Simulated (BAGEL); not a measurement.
**ROHF/6-31G(d) (density fitting with qzvpp-jkfit, spherical functions) run of SiNH4 (SMILES N[SiH2])**

Aim: the vertical doublet–quartet gap of SiNH4 at ROHF/6-31G* (density fitting with qzvpp-jkfit, spherical functions), from 2 runs. 

The calculation is run with BAGEL 1.2.2.

### 1 The molecule

The species is SiNH4 (6 atoms), meant as a doublet with charge 0. As SMILES, `N[SiH2]`. The shape is that of a PBE0-D4/def2-TZVP optimisation. This is one conformer, not always the lowest.

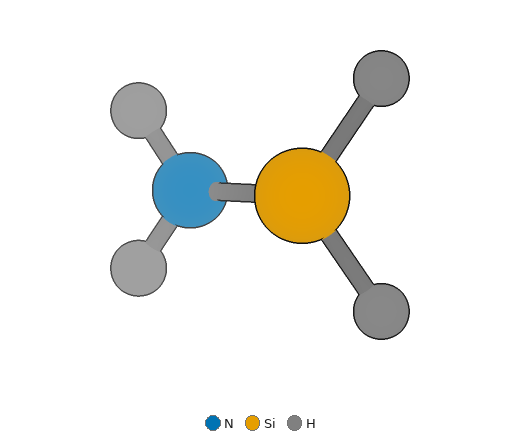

The structure, seen from a chosen angle (nitrogen blue, silicon amber, hydrogen grey).

### 2 A single-point energy at ROHF/6-31G(d) (density fitting with qzvpp-jkfit, spherical functions)

File hf.json:

```json
{ "bagel": [

{
  "title": "molecule",
  "basis": "6-31gs.json",
  "df_basis": "qzvpp-jkfit",
  "angstrom": "true",
  "geometry": [
    { "atom": "N", "xyz": [   -0.062300,   -0.863500,    0.020900 ] },
    { "atom": "Si", "xyz": [    0.307400,    0.815300,    0.161600 ] },
    { "atom": "H", "xyz": [    0.565000,   -1.475900,   -0.476400 ] },
    { "atom": "H", "xyz": [   -0.503600,   -1.346500,    0.787600 ] },
    { "atom": "H", "xyz": [    0.657400,    1.307800,   -1.204100 ] },
    { "atom": "H", "xyz": [   -0.921600,    1.498900,    0.664300 ] }
  ]
},
{ "title": "rohf", "nopen": 1 },
{ "title": "print", "file": "orbitals.molden", "orbitals": "true" }

]}
```

The basis set 6-31G* is read from a file made from the Basis Set Exchange's data (not shown).

Command:

```
$ BAGEL_NUM_THREADS=1 BAGEL hf.json > hf.out
```

Output:

```text
* using 1 threads per process

  ===============================================================
  ===============================================================

  *** Geometry ***

  { "atom" : "N", "xyz" : [     -0.117730,     -1.631779,      0.039495 ] },
  { "atom" : "Si", "xyz" : [      0.580902,      1.540694,      0.305380 ] },
  { "atom" : "H", "xyz" : [      1.067695,     -2.789047,     -0.900266 ] },
  { "atom" : "H", "xyz" : [     -0.951666,     -2.544516,      1.488348 ] },
  { "atom" : "H", "xyz" : [      1.242306,      2.471384,     -2.275419 ] },
  { "atom" : "H", "xyz" : [     -1.741572,      2.832510,      1.255345 ] },

  Number of auxiliary basis functions:      277

  Since a DF basis is specified, we compute 2- and 3-index integrals:
    o Being stored without compression. Storage requirement is 0.004 GB

  Number of basis functions:       40
  Number of electrons      :       25

    * METHOD: MOLECULE                             0.09

  *** Open-shell HF ***

  === Nuclear Repulsion ===
    57.5910712154

      * DIIS with orbital gradients will be used.

  === ROHF iteration (6-31gs.json) ===
      0       -345.51732403          0.06438017           0.02
      1       -345.61131193          0.03834972           0.03
      2       -345.64142920          0.02376178           0.02
      3       -345.65901720          0.00162277           0.01
      4       -345.65934264          0.00048905           0.02
      5       -345.65945699          0.00017071           0.02
      6       -345.65949022          0.00003529           0.02
      7       -345.65950367          0.00001240           0.02
      8       -345.65950513          0.00000351           0.01
      9       -345.65950558          0.00000174           0.02
     10       -345.65950574          0.00000086           0.02
     11       -345.65950570          0.00000028           0.02
     12       -345.65950572          0.00000010           0.02
     13       -345.65950572          0.00000003           0.01
     14       -345.65950572          0.00000001           0.02
    * SCF iteration converged.

    * S^2 (ROHF) is 0.7500

    * Permanent dipole moment:
           (   -0.248634,     0.481718,    -0.259405) a.u.

    * METHOD: ROHF                                 0.38

    * METHOD: PRINT                                0.01

  ===============================================================
```

Wall time 0.67 s (1 thread of Intel Xeon Platinum 8375C at 2.90GHz (Ice Lake), shared host); peak memory 0.079 GiB.

### 3 The quartet

File input.json:

```json
{ "bagel" : [

{
  "title" : "molecule",
  "basis" : "6-31gs.json",
  "df_basis" : "qzvpp-jkfit",
  "angstrom" : true,
  "geometry" : [
    { "atom" : "N", "xyz" : [   -0.062300,   -0.863500,    0.020900 ] },
    { "atom" : "Si", "xyz" : [    0.307400,    0.815300,    0.161600 ] },
    { "atom" : "H", "xyz" : [    0.565000,   -1.475900,   -0.476400 ] },
    { "atom" : "H", "xyz" : [   -0.503600,   -1.346500,    0.787600 ] },
    { "atom" : "H", "xyz" : [    0.657400,    1.307800,   -1.204100 ] },
    { "atom" : "H", "xyz" : [   -0.921600,    1.498900,    0.664300 ] }
  ]
},
{ "title" : "rohf", "nopen" : 3 },
{ "title" : "print", "file" : "orbitals.molden", "orbitals" : true }

]}
```

The basis set 6-31G* is read from a file made from the Basis Set Exchange's data (not shown).

Command:

```
$ BAGEL_NUM_THREADS=1 BAGEL input.json > input.out
```

Output:

```text
* using 1 threads per process

  ===============================================================
  ===============================================================

  *** Geometry ***

  { "atom" : "N", "xyz" : [     -0.117730,     -1.631779,      0.039495 ] },
  { "atom" : "Si", "xyz" : [      0.580902,      1.540694,      0.305380 ] },
  { "atom" : "H", "xyz" : [      1.067695,     -2.789047,     -0.900266 ] },
  { "atom" : "H", "xyz" : [     -0.951666,     -2.544516,      1.488348 ] },
  { "atom" : "H", "xyz" : [      1.242306,      2.471384,     -2.275419 ] },
  { "atom" : "H", "xyz" : [     -1.741572,      2.832510,      1.255345 ] },

  Number of auxiliary basis functions:      277

  Since a DF basis is specified, we compute 2- and 3-index integrals:
    o Being stored without compression. Storage requirement is 0.004 GB

  Number of basis functions:       40
  Number of electrons      :       25

    * METHOD: MOLECULE                             0.08

  *** Open-shell HF ***

  === Nuclear Repulsion ===
    57.5910712154

      * DIIS with orbital gradients will be used.

  === ROHF iteration (6-31gs.json) ===
      0       -345.07913937          0.06968463           0.02
      1       -345.12887057          0.08257646           0.02
      2       -345.36982027          0.03872855           0.02
      3       -345.42924601          0.00294784           0.01
      4       -345.43023370          0.00110752           0.01
      5       -345.43042293          0.00039375           0.02
      6       -345.43047033          0.00018578           0.02
      7       -345.43048573          0.00009123           0.02
      8       -345.43049196          0.00003142           0.02
      9       -345.43049227          0.00001400           0.01
     10       -345.43049206          0.00000478           0.01
     11       -345.43049180          0.00000165           0.02
     12       -345.43049173          0.00000060           0.02
     13       -345.43049171          0.00000027           0.02
     14       -345.43049172          0.00000010           0.01
     15       -345.43049172          0.00000003           0.01
     16       -345.43049172          0.00000002           0.01
     17       -345.43049172          0.00000001           0.02
    * SCF iteration converged.

    * S^2 (ROHF) is 3.7500

    * Permanent dipole moment:
           (    0.219914,     1.605031,     0.021600) a.u.

    * METHOD: ROHF                                 0.39

    * METHOD: PRINT                                0.01

  ===============================================================
```

Wall time 0.66 s (1 thread of Intel Xeon Platinum 8375C at 2.90GHz (Ice Lake), shared host); peak memory 0.079 GiB.

### 4 Outcome

At ROHF/6-31G* (density fitting with qzvpp-jkfit, spherical functions):

```
                                        quantity          value
                           doublet: total energy  -345.65951 Eh
                          doublet: dipole moment         1.53 D
                                   doublet: ⟨S²⟩          0.750
                           quartet: total energy  -345.43049 Eh
                          quartet: dipole moment         4.12 D
                                   quartet: ⟨S²⟩          3.750
vertical energy of the quartet above the doublet       6.232 eV
```

At this shape the quartet lies 6.23 eV (601 kJ/mol) above the doublet.
